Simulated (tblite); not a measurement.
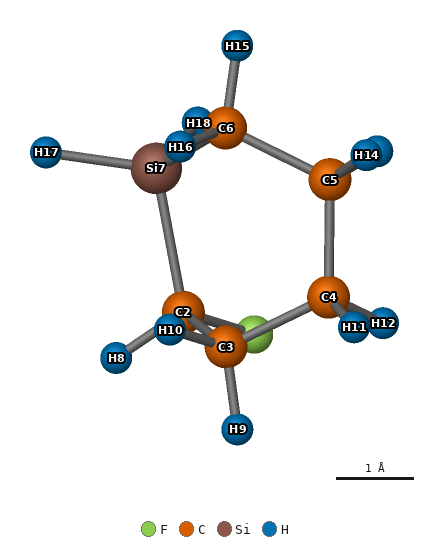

*The structure as given in the input (ball-and-stick view, seen at a tilt; atoms are numbered from 1 in the order of the input).*

**Run report: C₅H₁₁FSi, saddle-point search**

System: C₅H₁₁FSi.
Method: GFN2-xTB saddle search (eigenvector following) and harmonic vibrations, gas phase (tblite 0.8.0).

## Input
```
{"job": {"xc": "GFN2-xTB", "basis": "xTB", "kind": "saddle"}, "charge": 0, "multiplicity": 1}
F      1.594953    -1.290010     1.228929
C      1.142664    -1.133190    -0.080244
C     -0.354476    -1.411484    -0.121856
C     -1.144164    -0.504515     0.822644
C     -0.997957     1.014769     0.591988
C     -0.227054     1.417484    -0.668603
Si     1.514000     0.654615    -0.681315
H      1.678513    -1.898184    -0.653755
H     -0.541876    -2.447568     0.174478
H     -0.695657    -1.292041    -1.151675
H     -2.196302    -0.786141     0.742967
H     -0.825463    -0.739882     1.840094
H     -0.491582     1.458650     1.451133
H     -1.994924     1.461235     0.547992
H     -0.180674     2.506410    -0.704558
H     -0.784717     1.105606    -1.553493
H      2.065066     0.593172    -2.039950
H      2.439652     1.291073     0.255223
```

The first line tells a small driver script what to run in tblite; the rest is the geometry in Å.

Machine: 1 CPU thread, shared host.

Launch command:
```bash
OMP_NUM_THREADS=1 python <driver script> task.json out
```

## Output
```
step      E/eV     max force
  0    -619.62839   0.0361
  1    -619.63104   0.0526
  2    -619.63064   0.0675
  3    -619.63108   0.0064
  4    -619.63105   0.0055
  5    -619.63103   0.0014
lowest wavenumbers (cm-1): -80.0 138.7 202.3 245.2 301.8 352.5
```

## Trajectory as extended XYZ (Å, eV, eV/Å), 6 frames, from step=0 to step=5
```
18
Properties=species:S:1:pos:R:3:forces:R:3 step=0 energy=-619.62839
F     1.5950   -1.2900    1.2289    0.0200  -0.0300   0.0020
C     1.1427   -1.1332   -0.0802    0.0060  -0.0040   0.0110
C    -0.3545   -1.4115   -0.1219    0.0060  -0.0030   0.0110
C    -1.1442   -0.5045    0.8226   -0.0020   0.0020  -0.0040
C    -0.9980    1.0148    0.5920    0.0090   0.0040   0.0010
C    -0.2271    1.4175   -0.6686   -0.0060   0.0020  -0.0050
Si    1.5140    0.6546   -0.6813   -0.0140  -0.0040  -0.0030
H     1.6785   -1.8982   -0.6538    0.0040   0.0040  -0.0020
H    -0.5419   -2.4476    0.1745   -0.0060  -0.0020  -0.0030
H    -0.6957   -1.2920   -1.1517    0.0260  -0.0020   0.0020
H    -2.1963   -0.7861    0.7430   -0.0100   0.0090  -0.0030
H    -0.8255   -0.7399    1.8401   -0.0200   0.0200  -0.0020
H    -0.4916    1.4587    1.4511    0.0160  -0.0150   0.0070
H    -1.9949    1.4612    0.5480    0.0070   0.0010   0.0180
H    -0.1807    2.5064   -0.7046    0.0030   0.0030  -0.0230
H    -0.7847    1.1056   -1.5535    0.0010  -0.0020  -0.0090
H     2.0651    0.5932   -2.0399   -0.0090   0.0190  -0.0020
H     2.4397    1.2911    0.2552   -0.0300  -0.0030   0.0050
18
Properties=species:S:1:pos:R:3:forces:R:3 step=1 energy=-619.63104
F     1.6310   -1.3585    1.1861   -0.0130   0.0000  -0.0510
C     1.1400   -1.1464   -0.1030    0.0240  -0.0200   0.0170
C    -0.3607   -1.4101   -0.1127    0.0120  -0.0020   0.0100
C    -1.1322   -0.4920    0.8371   -0.0030   0.0000   0.0020
C    -0.9988    1.0249    0.5815    0.0030  -0.0020   0.0000
C    -0.2331    1.4065   -0.6882    0.0010   0.0040  -0.0090
Si    1.5133    0.6583   -0.6570    0.0230   0.0060   0.0000
H     1.6501   -1.8963   -0.7212   -0.0170   0.0290   0.0280
H    -0.5504   -2.4432    0.1927    0.0000   0.0010  -0.0020
H    -0.7156   -1.2956   -1.1384    0.0090   0.0000   0.0050
H    -2.1853   -0.7782    0.7844    0.0080   0.0070  -0.0020
H    -0.7917   -0.7106    1.8514   -0.0110   0.0070  -0.0120
H    -0.4908    1.4853    1.4314    0.0030  -0.0080  -0.0030
H    -1.9986    1.4644    0.5357    0.0040   0.0000   0.0070
H    -0.1968    2.4948   -0.7553    0.0010  -0.0150  -0.0050
H    -0.7827    1.0643   -1.5674    0.0060   0.0050   0.0110
H     2.1185    0.6448   -1.9953   -0.0160   0.0040   0.0310
H     2.3838    1.2876    0.3381   -0.0330  -0.0180  -0.0270
18
Properties=species:S:1:pos:R:3:forces:R:3 step=2 energy=-619.63064
F     1.6516   -1.4102    1.1494   -0.0250   0.0090  -0.0620
C     1.1358   -1.1579   -0.1233    0.0230  -0.0180   0.0170
C    -0.3676   -1.4077   -0.1087    0.0090   0.0020   0.0150
C    -1.1154   -0.4835    0.8546   -0.0200   0.0040   0.0260
C    -1.0119    1.0315    0.5669   -0.0120  -0.0120   0.0220
C    -0.2305    1.4020   -0.6964    0.0060  -0.0020   0.0020
Si    1.5163    0.6582   -0.6365    0.0200  -0.0040   0.0000
H     1.6256   -1.8961   -0.7716   -0.0220   0.0340   0.0320
H    -0.5596   -2.4395    0.1998    0.0010   0.0000  -0.0010
H    -0.7384   -1.2907   -1.1284    0.0040   0.0010   0.0100
H    -2.1677   -0.7832    0.8468    0.0580   0.0230   0.0020
H    -0.7340   -0.6818    1.8600   -0.0210   0.0130  -0.0570
H    -0.5302    1.5214    1.4168   -0.0140  -0.0180  -0.0250
H    -2.0200    1.4494    0.4921    0.0220  -0.0160   0.0060
H    -0.1967    2.4891   -0.7754    0.0020  -0.0020  -0.0010
H    -0.7670    1.0490   -1.5791    0.0020   0.0000   0.0060
H     2.1534    0.6767   -1.9594   -0.0120  -0.0010   0.0300
H     2.3562    1.2732    0.3925   -0.0200  -0.0140  -0.0220
18
Properties=species:S:1:pos:R:3:forces:R:3 step=3 energy=-619.63108
F     1.6524   -1.4129    1.1436    0.0010  -0.0020  -0.0030
C     1.1348   -1.1579   -0.1257    0.0010   0.0010   0.0040
C    -0.3680   -1.4079   -0.1076    0.0000   0.0010   0.0000
C    -1.1137   -0.4821    0.8551   -0.0010  -0.0010  -0.0030
C    -1.0117    1.0314    0.5660    0.0000  -0.0010  -0.0010
C    -0.2305    1.4014   -0.6975    0.0000   0.0000  -0.0020
Si    1.5160    0.6582   -0.6346    0.0040   0.0000  -0.0010
H     1.6223   -1.8938   -0.7760   -0.0030   0.0030   0.0010
H    -0.5591   -2.4393    0.2028    0.0010   0.0000   0.0000
H    -0.7409   -1.2923   -1.1265    0.0010   0.0000   0.0010
H    -2.1643   -0.7804    0.8494   -0.0020  -0.0010   0.0020
H    -0.7314   -0.6788    1.8584    0.0020   0.0010  -0.0010
H    -0.5306    1.5220    1.4145    0.0000   0.0010   0.0010
H    -2.0197    1.4472    0.4915    0.0000   0.0000  -0.0010
H    -0.1973    2.4883   -0.7784    0.0000  -0.0010   0.0010
H    -0.7664    1.0463   -1.5796    0.0010   0.0010   0.0010
H     2.1575    0.6797   -1.9536   -0.0010   0.0000   0.0040
H     2.3506    1.2708    0.3982   -0.0040  -0.0030  -0.0040
18
Properties=species:S:1:pos:R:3:forces:R:3 step=4 energy=-619.63105
F     1.6513   -1.4089    1.1468    0.0010  -0.0010  -0.0020
C     1.1354   -1.1568   -0.1237    0.0010   0.0000   0.0030
C    -0.3673   -1.4081   -0.1077    0.0000   0.0000   0.0000
C    -1.1155   -0.4828    0.8533    0.0010  -0.0010  -0.0040
C    -1.0101    1.0309    0.5674    0.0010   0.0000  -0.0030
C    -0.2310    1.4016   -0.6972    0.0000   0.0000  -0.0010
Si    1.5155    0.6583   -0.6364    0.0030   0.0010  -0.0010
H     1.6244   -1.8935   -0.7718   -0.0020   0.0020   0.0010
H    -0.5581   -2.4396    0.2025    0.0000   0.0000   0.0000
H    -0.7384   -1.2931   -1.1273    0.0000   0.0000   0.0000
H    -2.1664   -0.7798    0.8429   -0.0050  -0.0020   0.0010
H    -0.7376   -0.6815    1.8578    0.0030   0.0000   0.0040
H    -0.5256    1.5183    1.4157    0.0020   0.0020   0.0030
H    -2.0172    1.4494    0.4965   -0.0030   0.0020  -0.0010
H    -0.1976    2.4886   -0.7773    0.0000  -0.0010   0.0000
H    -0.7683    1.0473   -1.5786    0.0000   0.0010   0.0010
H     2.1546    0.6771   -1.9565    0.0000   0.0000   0.0020
H     2.3520    1.2726    0.3936   -0.0020  -0.0020  -0.0020
18
Properties=species:S:1:pos:R:3:forces:R:3 step=5 energy=-619.63103
F     1.6503   -1.4039    1.1508    0.0000   0.0000  -0.0010
C     1.1361   -1.1555   -0.1210    0.0010  -0.0010   0.0000
C    -0.3662   -1.4085   -0.1078    0.0000   0.0000   0.0000
C    -1.1182   -0.4839    0.8510    0.0000   0.0000   0.0010
C    -1.0079    1.0304    0.5694    0.0000   0.0000   0.0000
C    -0.2317    1.4018   -0.6969    0.0000   0.0000   0.0000
Si    1.5149    0.6584   -0.6389    0.0010   0.0000   0.0000
H     1.6270   -1.8931   -0.7666    0.0000   0.0010   0.0000
H    -0.5566   -2.4401    0.2023    0.0000   0.0000   0.0000
H    -0.7350   -1.2942   -1.1283    0.0000   0.0000   0.0000
H    -2.1698   -0.7790    0.8339    0.0010   0.0000   0.0000
H    -0.7463   -0.6852    1.8573   -0.0010   0.0000   0.0000
H    -0.5182    1.5134    1.4173    0.0000   0.0000  -0.0010
H    -2.0137    1.4531    0.5035    0.0000   0.0000   0.0000
H    -0.1982    2.4888   -0.7762    0.0000   0.0000   0.0000
H    -0.7711    1.0482   -1.5774    0.0000   0.0000   0.0000
H     2.1514    0.6739   -1.9602    0.0000   0.0000   0.0010
H     2.3533    1.2753    0.3878   -0.0010   0.0000  -0.0010
```

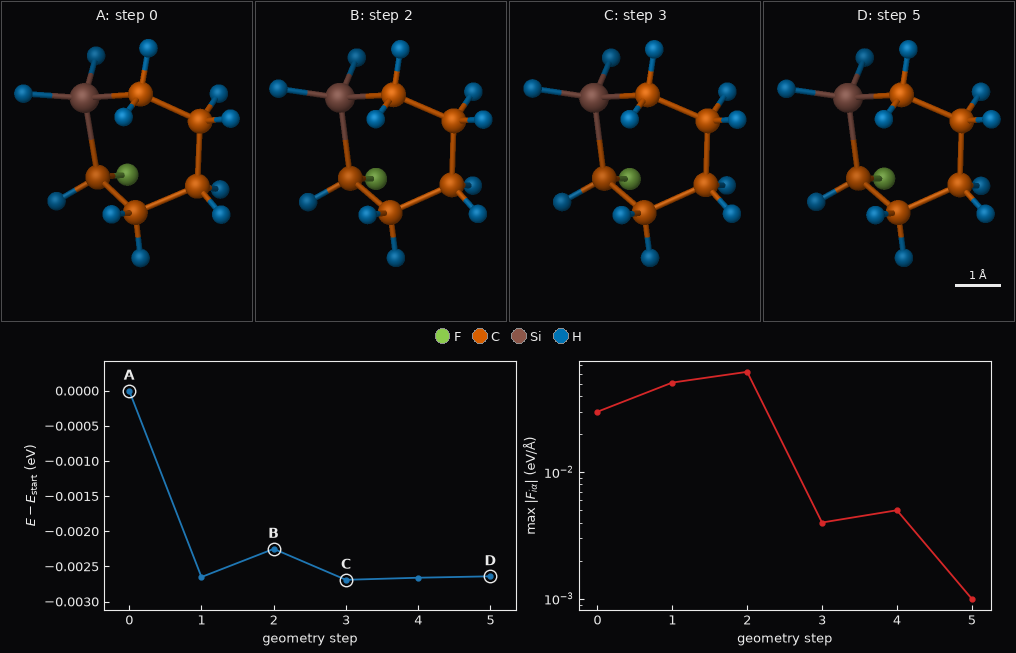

*Frames of the saddle-point search (ball-and-stick view, seen at a tilt) above the curves, on which the letters mark them (steps are counted from 0).*

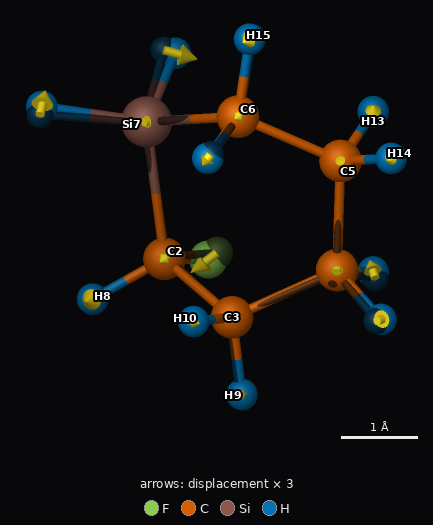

*Start (faint) and end (solid) with the displacements as yellow arrows, magnified 3 times (ball-and-stick view, seen at a tilt). The two geometries are laid on each other by the best rigid fit.*

Over 5 geometry steps the energy falls by 0.003 eV. The largest force component goes from 0.03 to 0.001 eV/Å. The largest move after the best rigid fit is that of H18, 0.16 Å. By element the largest moves are H 0.16 Å, F 0.15 Å, C 0.05 Å, Si 0.04 Å. (Atoms are counted from 1 in the order of the input.)

## Results in brief

| quantity | value |
| --- | --- |
| outcome | converged |
| total energy | −619.6310 eV |
| point group | C1 |
| wall time | 2.3 s |
| peak memory | 0.2 GiB |

Hardware used: one thread of Arm Neoverse V1. The machine was shared with other jobs.
